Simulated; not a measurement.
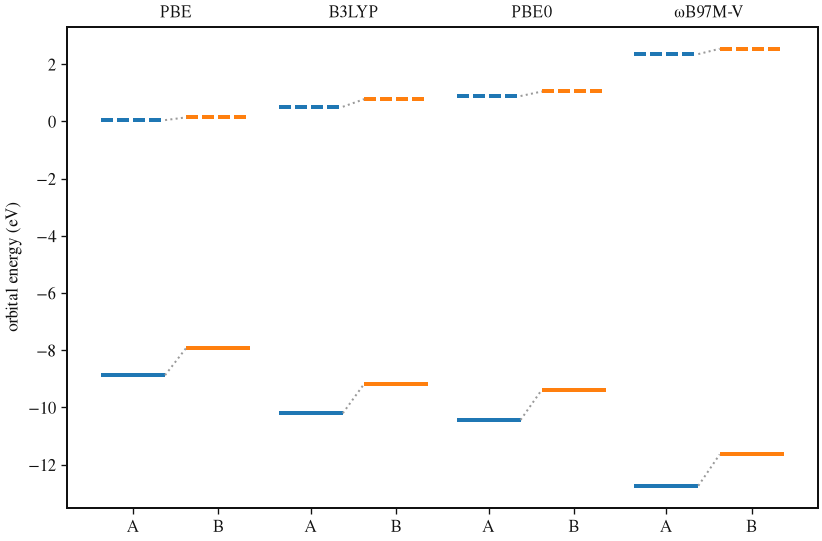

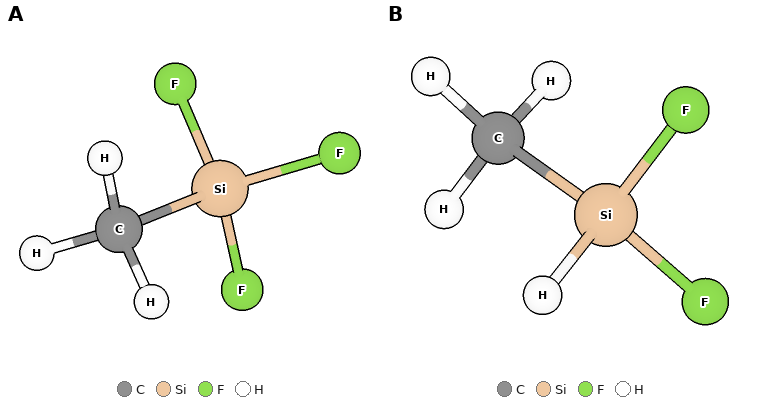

One change: A, CH₃F₃Si (SMILES C[Si](F)(F)F), becomes B, CH₄F₂Si (SMILES C[SiH](F)F). F on Si is replaced by H. HOMO (solid) and LUMO (dashed) computed in def2-TZVPP at PBE0-D4/def2-TZVP geometries, both minima by their frequencies, gas phase. Empty levels above zero depend strongly on the basis.

What does the change do to HOMO and LUMO?

PBE: the HOMO rises by 0.96 eV, the LUMO rises by 0.10 eV, and the separation goes from 8.92 to 8.05 eV. B3LYP: the HOMO rises by 1.03 eV, the LUMO rises by 0.27 eV, and the separation goes from 10.71 to 9.95 eV. PBE0: the HOMO rises by 1.06 eV, the LUMO rises by 0.16 eV, and the separation goes from 11.32 to 10.42 eV. ωB97M-V: the HOMO rises by 1.10 eV, the LUMO rises by 0.18 eV, and the separation goes from 15.09 to 14.18 eV.

Do the functionals agree on the effect?

They agree on the direction for both levels; the HOMO shift lies between 0.96 and 1.10 eV and the LUMO shift between 0.10 and 0.27 eV, while the separations themselves differ by up to 6.2 eV between functionals.
